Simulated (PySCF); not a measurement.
# ethenylcyclopropane (C₅H₈): a tour of settings, part 2 of 2

PySCF 2.14.0. Atoms count from 0. Earlier steps stand in the parts before.

## (4) Nuclear shieldings: HCTH407/6-31G-J

The job: settings as JSON, then the geometry in Å.

```
{"job": {"kind": "nmr", "xc": "HCTH407", "basis": "6-31G-J", "pop": false}, "charge": 0, "multiplicity": 1}
C      2.246781    -0.149501    -0.172459
C      1.015892    -0.312768     0.283468
C     -0.183066     0.256443    -0.345870
C     -1.330718     0.708747     0.520732
C     -1.475838    -0.518569    -0.315170
H      2.449560     0.429061    -1.058659
H      3.099824    -0.585049     0.318069
H      0.838921    -0.898239     1.176838
H      0.016369     0.837922    -1.238057
H     -1.864358     1.600879     0.231059
H     -1.232182     0.588867     1.589153
H     -2.109143    -0.480120    -1.188246
H     -1.476431    -1.477187     0.181413
```

Method: GIAO HCTH407/6-31G-J NMR shielding, non-relativistic, gas phase.

The program printed:

```text
coarse grid: 10392 points
cycle   1  E = -195.2697704365  dE =  4.621e-01  |g| = 4.812e-01  |ddm| = 3.280e+00
cycle   2  E = -195.2280546652  dE =  4.172e-02  |g| = 6.241e-01  |ddm| = 1.413e+00
cycle   3  E = -195.3379069860  dE = -1.099e-01  |g| = 2.892e-02  |ddm| = 8.276e-01
cycle   4  E = -195.3379048656  dE =  2.120e-06  |g| = 2.944e-02  |ddm| = 8.824e-02
cycle   5  E = -195.3381202953  dE = -2.154e-04  |g| = 8.811e-03  |ddm| = 4.015e-02
cycle   6  E = -195.3381393115  dE = -1.902e-05  |g| = 3.002e-03  |ddm| = 1.053e-02
cycle   7  E = -195.3381417758  dE = -2.464e-06  |g| = 2.217e-04  |ddm| = 3.837e-03
final grid: 99016 points
cycle   8  E = -195.2819668456  dE = -2.111e-04  |g| = 6.951e-03  |ddm| = 4.146e-02
cycle   9  E = -195.2819616725  dE =  5.173e-06  |g| = 6.840e-03  |ddm| = 1.252e-02
cycle  10  E = -195.2819731340  dE = -1.146e-05  |g| = 2.129e-03  |ddm| = 1.047e-02
cycle  11  E = -195.2819736976  dE = -5.636e-07  |g| = 1.648e-03  |ddm| = 3.930e-03
cycle  12  E = -195.2819744610  dE = -7.635e-07  |g| = 1.098e-04  |ddm| = 1.595e-03
cycle  13  E = -195.2819744637  dE = -2.661e-09  |g| = 4.399e-05  |ddm| = 1.838e-04
cycle  14  E = -195.2819744642  dE = -5.044e-10  |g| = 4.199e-06  |ddm| = 5.559e-05
converged SCF energy = -195.2819744642

GIAO shielding tensors (ppm)
atom      isotropic    diamagn.    paramagn.     s11        s22        s33       span
  0 C       75.488     256.019    -180.530    -24.938     90.211    161.191    186.128
  1 C       46.136     251.585    -205.449    -61.443     57.097    142.753    204.196
  2 C      167.928     246.934     -79.006    131.259    154.998    217.528     86.269
  3 C      178.234     253.946     -75.712    147.695    179.535    207.472     59.777
  4 C      178.237     253.971     -75.734    147.742    179.497    207.473     59.731
  5 H       27.682      32.033      -4.351     24.555     27.007     31.485      6.930
  6 H       27.914      29.923      -2.008     24.912     27.229     31.602      6.690
  7 H       27.618      31.088      -3.470     25.544     25.852     31.458      5.914
  8 H       31.578      32.235      -0.656     25.469     30.155     39.111     13.642
  9 H       32.094      31.547       0.548     26.866     28.589     40.829     13.963
 10 H       32.471      31.663       0.808     27.149     29.912     40.353     13.204
 11 H       32.096      31.555       0.541     26.863     28.590     40.836     13.973
 12 H       32.471      31.664       0.807     27.151     29.911     40.350     13.198
```

Run time: 11 s. Hardware: 1 thread of Arm Neoverse V1, shared host; peak memory 0.41 GiB.

In short: σ C1 46.1, C0 75.5, C2 167.9, C3 178.2, H7 27.62, H5 27.68 ppm (means over like atoms).

## (5) Shielding tensors: CAM-B3LYP/6-31G-J

Settings changed since step 4:

```diff
@@ -1,2 +1,2 @@
-{"job": {"kind": "nmr", "xc": "HCTH407", "basis": "6-31G-J", "pop": false}, "charge": 0, "multiplicity": 1}
+{"job": {"kind": "nmr", "xc": "CAM-B3LYP", "basis": "6-31G-J", "pop": true, "scf": {"damp": 0.1}}, "charge": 0, "multiplicity": 1}
 C      2.246781    -0.149501    -0.172459
```

Method: GIAO CAM-B3LYP/6-31G-J NMR shielding, non-relativistic, gas phase.

The program printed:

```text
damping 0.10 in the first 6 cycles
final grid: 99016 points
cycle   1  E = -195.1321737043  dE =  8.361e-01  |g| = 2.656e-01  |ddm| = 3.169e+00
cycle   2  E = -195.1475641607  dE = -1.539e-02  |g| = 1.395e-01  |ddm| = 4.052e-01
cycle   3  E = -195.1507098897  dE = -3.146e-03  |g| = 8.920e-02  |ddm| = 2.180e-01
cycle   4  E = -195.1516396457  dE = -9.298e-04  |g| = 6.571e-02  |ddm| = 1.265e-01
cycle   5  E = -195.1518953085  dE = -2.557e-04  |g| = 5.764e-02  |ddm| = 9.590e-02
cycle   6  E = -195.1515426090  dE =  3.527e-04  |g| = 6.898e-02  |ddm| = 9.877e-02
cycle   7  E = -195.1508592716  dE =  6.833e-04  |g| = 8.705e-02  |ddm| = 1.252e-01
cycle   8  E = -195.1526923113  dE = -1.833e-03  |g| = 3.623e-03  |ddm| = 7.223e-02
cycle   9  E = -195.1526957284  dE = -3.417e-06  |g| = 1.422e-04  |ddm| = 3.923e-03
cycle  10  E = -195.1526957327  dE = -4.234e-09  |g| = 7.522e-05  |ddm| = 2.445e-04
cycle  11  E = -195.1526957341  dE = -1.429e-09  |g| = 5.029e-06  |ddm| = 7.443e-05
cycle  12  E = -195.1526957341  dE = -8.640e-12  |g| = 2.677e-06  |ddm| = 9.423e-06
converged SCF energy = -195.1526957341

GIAO shielding tensors (ppm)
atom      isotropic    diamagn.    paramagn.     s11        s22        s33       span
  0 C       72.588     256.319    -183.731    -40.988     92.137    166.615    207.603
  1 C       41.984     251.667    -209.682    -79.423     56.702    148.673    228.096
  2 C      174.118     245.933     -71.815    137.693    160.566    224.094     86.402
  3 C      184.078     253.758     -69.679    152.548    185.433    214.254     61.706
  4 C      184.090     253.782     -69.692    152.604    185.401    214.265     61.661
  5 H       27.586      32.086      -4.500     24.165     26.885     31.710      7.545
  6 H       27.894      30.007      -2.113     24.679     27.222     31.781      7.102
  7 H       27.515      31.050      -3.535     25.333     25.762     31.452      6.119
  8 H       31.701      32.114      -0.414     25.363     30.247     39.492     14.130
  9 H       32.243      31.592       0.651     26.885     28.510     41.335     14.449
 10 H       32.596      31.715       0.881     27.124     29.801     40.862     13.738
 11 H       32.245      31.601       0.645     26.883     28.511     41.342     14.460
 12 H       32.595      31.716       0.879     27.126     29.800     40.859     13.733
```

It took 9.6 s on 1 thread of Arm Neoverse V1, shared host; peak memory 0.49 GiB.

In short: σ C1 42.0, C0 72.6, C2 174.1, C3 184.1, H7 27.52, H5 27.59 ppm (means over like atoms).

## (6) TDDFT and polarisability: KT2/def2-SVPD

Settings changed since step 5:

```diff
@@ -1,2 +1,2 @@
-{"job": {"kind": "nmr", "xc": "CAM-B3LYP", "basis": "6-31G-J", "pop": true, "scf": {"damp": 0.1}}, "charge": 0, "multiplicity": 1}
+{"job": {"kind": "uv", "xc": "KT2", "basis": "def2-SVPD", "nstates": 1, "ntriplets": 5, "tda": true, "scf": {"max_cycle": 5}}, "charge": 0, "multiplicity": 2}
 C      2.246781    -0.149501    -0.172459
```

Level: KT2/def2-SVPD.

The program printed:

```text
RuntimeError: Electron number 38 and spin 1 are not consistent
Note mol.spin = 2S = Nalpha - Nbeta, not 2S+1
```

It took 0.03 s on 1 thread of Arm Neoverse V1, shared host.

Why it failed: Charge and multiplicity don't fit the number of electrons: an even count needs an odd multiplicity, and the reverse. Cure: mend the charge or the multiplicity.

## (7) Comparing the runs: NMR shifts

Isotropic shieldings (ppm) of some atoms, chosen among heavy atoms and hydrogens apart, means over like atoms, with basis size and wall time:

| run | C1 | C0 | C2 | C3 | H5 | H6 | H8 | functions | time |
| --- | --- | --- | --- | --- | --- | --- | --- | --- | --- |
| PBE0/pcSseg-1 | 35.1 | 68.7 | 166.8 | 177.8 | 26.22 | 26.50 | 30.37 | 125 | 10 s |
| HCTH407/6-31G-J | 46.1 | 75.5 | 167.9 | 178.2 | 27.68 | 27.91 | 31.58 | 92 | 11 s |
| CAM-B3LYP/6-31G-J | 42.0 | 72.6 | 174.1 | 184.1 | 27.59 | 27.89 | 31.70 | 92 | 9.6 s |

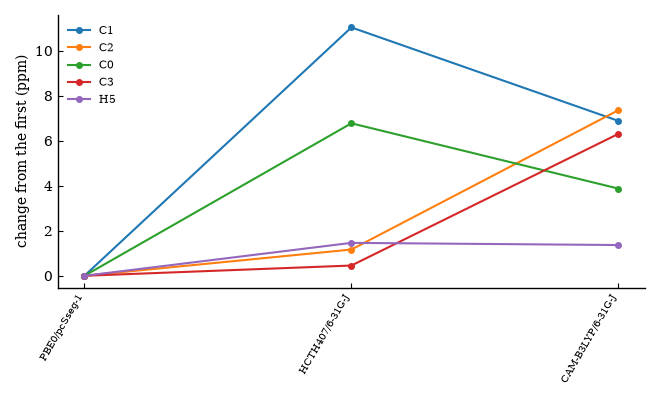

How five of the tabulated atoms move from run to run.

## (8) Summary of results

The summary covers parts 1 to 2.

```
                                                               quantity                                            value
13C shifts against TMS (PBE0/pcSseg-1, means over atoms taken as alike)                      151.8, 118.2, 20.2, 9.1 ppm
 1H shifts against TMS (PBE0/pcSseg-1, means over atoms taken as alike)           5.50, 5.32, 5.22, 1.35, 0.75, 0.31 ppm
                       largest coupling of the table (BP86/aug-cc-pVDZ)                          1J(C,H) C1–H7, 153.8 Hz
                                           range of the shielding of C1                                 35.1 to 46.1 ppm
                                          property runs in this session  5, of which 1 failed and 0 gave unsound results
```

**Reading.** Single values in the summary come from the first sound run of each kind (PBE0/pcSseg-1; BP86/aug-cc-pVDZ), which need not be the best level. The most deshielded carbon is C1 (alkene CH), at 151.8 ppm: the olefinic region. At PBE0/pcSseg-1: The widest tensor belongs to C1: span 227 ppm, with a paramagnetic part of -218 ppm. Of the pairs tabulated at BP86/aug-cc-pVDZ, C1–H7 couples most strongly (153.8 Hz; Fermi contact 152.8 Hz). Couplings across rotatable bonds belong to this one conformer; where others are populated, the observed values are averages. In ppm, C1 moves most: its shielding spreads over 11.0 ppm, from 35.1 (PBE0/pcSseg-1) to 46.1 (HCTH407/6-31G-J). Couplings from bases without tight functions are rough.
